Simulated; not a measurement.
# Band structure of puckered GeS 3 layers

Puckered GeS 3 layers, a = 4.228 Å and b = 3.740 Å in the plane. These bands were taken from a PBE calculation by the program (a plane-wave cutoff of 420 eV and 10 × 12 × 1 k-points). Zero is the top of the valence band.

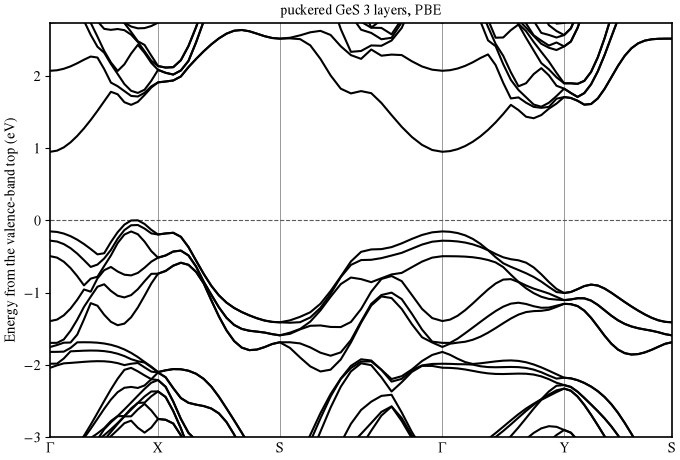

On the lines shown, the highest filled state is between X and Γ (about 19 % of the way from X), the lowest empty one at Γ. That makes an indirect gap of 0.95 eV. Vertical transitions start at 1.10 eV, at Γ. Gaps from PBE tend to fall short of measured ones, often by a third or more. The run leaves out spin–orbit coupling, which splits some of these bands by up to a few tenths of an eV.

Run time: 2.3 min on 4 threads of Intel Xeon at 2.50GHz (Skylake/Cascade Lake), shared host (SCF, bands and DOS, PBE-D3(BJ), GeS, 12 atoms, k-mesh 10×12×1, cutoff 420 eV).
